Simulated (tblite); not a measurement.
**C4H7FO2Si: saddle-point search**

C4H7FO2Si, computed with GFN2-xTB saddle search (eigenvector following) and harmonic vibrations, gas phase (tblite 0.8.0).

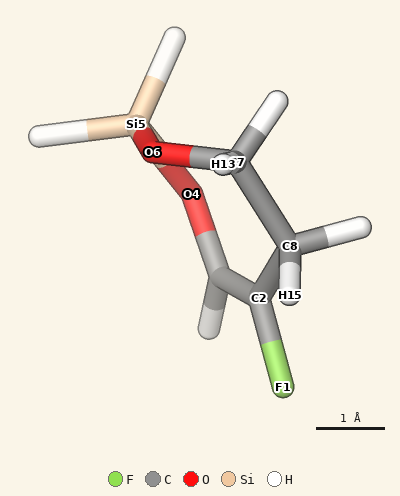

Fig. 1: The input geometry (stick view, seen at a tilt; atoms are numbered from 1 in the order of the input).

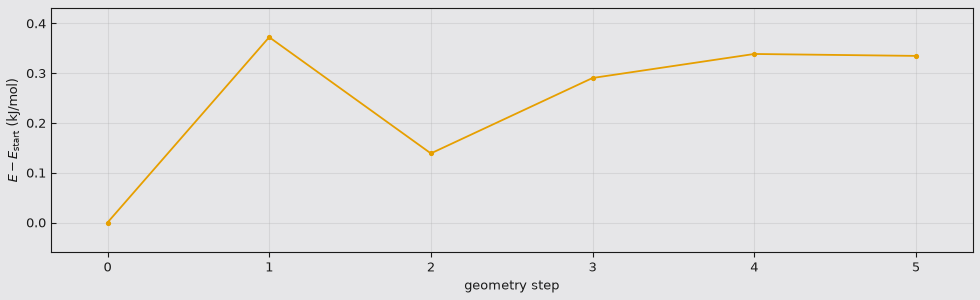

Fig. 2: Progress of the saddle-point search, step by step (steps are counted from 0).

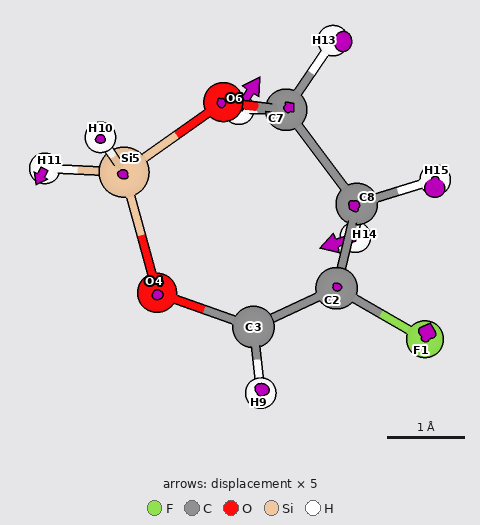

Fig. 3: The starting structure with the displacements as pink arrows, magnified 5 times (ball-and-stick view, seen at a tilt). The two geometries are laid on each other by the best rigid fit. The largest moves after the best rigid fit, 0.10 Å, are those of H12, H13, H14 and H15. By element the largest moves are H 0.10 Å, F 0.06 Å, C 0.03 Å, O 0.03 Å, Si 0.03 Å. After 5 geometry steps the energy has risen by 0.33 kJ/mol. The largest force component goes from 0.022 to 0.001 eV/Å. (Atoms are counted from 1 in the order of the input.)

These pictures come from the run below.

Input file
```
{"job": {"xc": "GFN2-xTB", "basis": "xTB", "kind": "saddle"}, "charge": 0, "multiplicity": 1}
F     -1.740358     1.802298     1.245093
C     -0.919399     1.042803     0.457369
C     -0.070738     1.733139    -0.293504
O      0.821519     1.233516    -1.171452
Si     1.779658    -0.066161    -0.880833
O      1.134362    -0.945681     0.320160
C     -0.167770    -1.458546     0.347908
C     -1.276078    -0.410179     0.583195
H     -0.066344     2.814614    -0.221471
H      3.042674     0.290849    -0.266614
H      1.789971    -0.716940    -2.182337
H     -0.363165    -1.992641    -0.588301
H     -0.188750    -2.188915     1.163136
H     -2.102840    -0.611243    -0.107155
H     -1.672743    -0.526913     1.594805
```

The first line tells a small driver script what to run in tblite; the rest is the geometry in Å.

Launch command:
```bash
OMP_NUM_THREADS=1 python <driver script> task.json out
```

What the program printed
```
step      E/eV     max force
  0    -729.45619   0.0251
  1    -729.45233   0.0734
  2    -729.45475   0.0270
  3    -729.45318   0.0226
  4    -729.45268   0.0258
  5    -729.45272   0.0017
lowest wavenumbers (cm-1): -154.6 74.9 177.4 235.2 273.7 342.4
```

Trajectory as extended XYZ (Å, eV, eV/Å), 6 frames, from step=0 to step=5
```
15
Properties=species:S:1:pos:R:3:forces:R:3 step=0 energy=-729.45619
F    -1.7404    1.8023    1.2451   -0.0040   0.0050  -0.0080
C    -0.9194    1.0428    0.4574    0.0020   0.0030  -0.0060
C    -0.0707    1.7331   -0.2935   -0.0060  -0.0060  -0.0030
O     0.8215    1.2335   -1.1715    0.0000  -0.0070  -0.0030
Si    1.7797   -0.0662   -0.8808    0.0040  -0.0010   0.0040
O     1.1344   -0.9457    0.3202    0.0000  -0.0050  -0.0010
C    -0.1678   -1.4585    0.3479   -0.0020  -0.0010  -0.0020
C    -1.2761   -0.4102    0.5832   -0.0010  -0.0010   0.0050
H    -0.0663    2.8146   -0.2215    0.0040  -0.0040  -0.0080
H     3.0427    0.2908   -0.2666    0.0000  -0.0030   0.0130
H     1.7900   -0.7169   -2.1823    0.0090   0.0220  -0.0080
H    -0.3632   -1.9926   -0.5883   -0.0030   0.0080  -0.0080
H    -0.1887   -2.1889    1.1631   -0.0050  -0.0100  -0.0060
H    -2.1028   -0.6112   -0.1072   -0.0110  -0.0100   0.0180
H    -1.6727   -0.5269    1.5948    0.0120   0.0100   0.0130
15
Properties=species:S:1:pos:R:3:forces:R:3 step=1 energy=-729.45233
F    -1.7027    1.7940    1.2933    0.0140  -0.0180  -0.0160
C    -0.9088    1.0413    0.4719   -0.0230  -0.0130   0.0110
C    -0.0665    1.7339   -0.2841    0.0090   0.0020  -0.0090
O     0.7973    1.2304   -1.1890   -0.0150   0.0100   0.0190
Si    1.7670   -0.0617   -0.9014    0.0000  -0.0030  -0.0020
O     1.1334   -0.9464    0.3006   -0.0320  -0.0220  -0.0010
C    -0.1649   -1.4645    0.3755   -0.0150  -0.0280   0.0020
C    -1.2841   -0.4112    0.5547   -0.0340  -0.0190   0.0090
H    -0.0392    2.8137   -0.1921    0.0020  -0.0150  -0.0050
H     3.0254    0.2969   -0.2765    0.0000   0.0010   0.0000
H     1.7897   -0.6853   -2.2156    0.0010   0.0030   0.0060
H    -0.3658   -2.0591   -0.5252    0.0100   0.0400   0.0580
H    -0.1685   -2.1445    1.2364    0.0000   0.0450  -0.0580
H    -2.0697   -0.5977   -0.1889    0.0510   0.0100   0.0490
H    -1.7427   -0.5397    1.5404    0.0320   0.0060  -0.0610
15
Properties=species:S:1:pos:R:3:forces:R:3 step=2 energy=-729.45475
F    -1.7236    1.7998    1.2635   -0.0060   0.0060  -0.0020
C    -0.9153    1.0419    0.4619    0.0050   0.0050  -0.0050
C    -0.0696    1.7317   -0.2928   -0.0040  -0.0020   0.0000
O     0.8090    1.2284   -1.1819    0.0050  -0.0040  -0.0030
Si    1.7759   -0.0643   -0.8893    0.0030  -0.0010   0.0000
O     1.1325   -0.9520    0.3060    0.0050   0.0020   0.0000
C    -0.1693   -1.4625    0.3581    0.0040   0.0050  -0.0050
C    -1.2790   -0.4103    0.5744    0.0110   0.0050   0.0020
H    -0.0543    2.8124   -0.2141   -0.0020   0.0020  -0.0040
H     3.0316    0.2938   -0.2595   -0.0010  -0.0010   0.0040
H     1.8034   -0.6906   -2.2023    0.0040   0.0040   0.0040
H    -0.3718   -2.0211   -0.5616   -0.0040  -0.0010  -0.0190
H    -0.1822   -2.1711    1.1922   -0.0020  -0.0150   0.0030
H    -2.0924   -0.6070   -0.1318   -0.0210  -0.0060  -0.0010
H    -1.6949   -0.5291    1.5773    0.0010   0.0010   0.0270
15
Properties=species:S:1:pos:R:3:forces:R:3 step=3 energy=-729.45318
F    -1.7112    1.7962    1.2808    0.0010  -0.0030  -0.0050
C    -0.9113    1.0415    0.4678   -0.0060  -0.0040   0.0020
C    -0.0677    1.7329   -0.2877    0.0020   0.0000  -0.0020
O     0.8024    1.2298   -1.1858   -0.0020   0.0020   0.0030
Si    1.7707   -0.0628   -0.8970    0.0000   0.0000   0.0040
O     1.1326   -0.9504    0.3005   -0.0070  -0.0050   0.0010
C    -0.1671   -1.4641    0.3688   -0.0060  -0.0070  -0.0010
C    -1.2820   -0.4109    0.5627   -0.0100  -0.0050   0.0040
H    -0.0453    2.8131   -0.2013   -0.0010  -0.0030  -0.0030
H     3.0274    0.2949   -0.2686    0.0020   0.0010   0.0030
H     1.7972   -0.6841   -2.2117    0.0020  -0.0020  -0.0020
H    -0.3703   -2.0456   -0.5378    0.0020   0.0130   0.0100
H    -0.1735   -2.1539    1.2198   -0.0020   0.0080  -0.0180
H    -2.0787   -0.6013   -0.1657    0.0120   0.0020   0.0190
H    -1.7234   -0.5352    1.5551    0.0130   0.0030  -0.0140
15
Properties=species:S:1:pos:R:3:forces:R:3 step=4 energy=-729.45268
F    -1.7020    1.7909    1.2960    0.0010  -0.0030  -0.0020
C    -0.9083    1.0408    0.4732   -0.0060  -0.0060   0.0030
C    -0.0657    1.7349   -0.2810    0.0010   0.0000  -0.0010
O     0.7977    1.2331   -1.1863   -0.0020   0.0010   0.0010
Si    1.7651   -0.0618   -0.9039   -0.0010   0.0000   0.0020
O     1.1334   -0.9480    0.2977   -0.0050  -0.0030  -0.0020
C    -0.1643   -1.4644    0.3796   -0.0080  -0.0050   0.0000
C    -1.2840   -0.4114    0.5502   -0.0110  -0.0070   0.0030
H    -0.0376    2.8142   -0.1871    0.0000  -0.0020  -0.0010
H     3.0255    0.2941   -0.2816    0.0010   0.0000   0.0010
H     1.7844   -0.6826   -2.2191    0.0000  -0.0010  -0.0020
H    -0.3662   -2.0663   -0.5139    0.0010   0.0080   0.0130
H    -0.1659   -2.1355    1.2453   -0.0010   0.0110  -0.0120
H    -2.0620   -0.5964   -0.1996    0.0190   0.0040   0.0170
H    -1.7501   -0.5418    1.5305    0.0100   0.0020  -0.0210
15
Properties=species:S:1:pos:R:3:forces:R:3 step=5 energy=-729.45272
F    -1.7029    1.7906    1.2953    0.0000   0.0000   0.0000
C    -0.9086    1.0408    0.4730    0.0000   0.0000   0.0000
C    -0.0658    1.7349   -0.2810    0.0000   0.0000   0.0000
O     0.7980    1.2333   -1.1859    0.0000   0.0000   0.0000
Si    1.7653   -0.0619   -0.9038    0.0000   0.0000   0.0000
O     1.1333   -0.9489    0.2970   -0.0010  -0.0010   0.0000
C    -0.1646   -1.4643    0.3794    0.0000  -0.0010   0.0000
C    -1.2836   -0.4113    0.5505    0.0010   0.0000   0.0010
H    -0.0381    2.8142   -0.1876    0.0000   0.0000   0.0000
H     3.0255    0.2936   -0.2809    0.0000   0.0000   0.0000
H     1.7850   -0.6819   -2.2195    0.0000   0.0000   0.0000
H    -0.3672   -2.0659   -0.5137    0.0000   0.0000   0.0010
H    -0.1664   -2.1350    1.2448    0.0010   0.0010  -0.0010
H    -2.0615   -0.5964   -0.1982    0.0000   0.0000  -0.0010
H    -1.7486   -0.5416    1.5305   -0.0010   0.0000   0.0010
```

Summary

| quantity | value |
| --- | --- |
| outcome | converged |
| total energy | −729.4527 eV |
| point group | C1 |
| hardware | 1 CPU thread, shared host |
| wall time | 2.1 s |
| peak memory | 0.19 GiB |

Hardware: one thread of Intel Xeon Platinum 8488C. The machine was shared with other jobs.
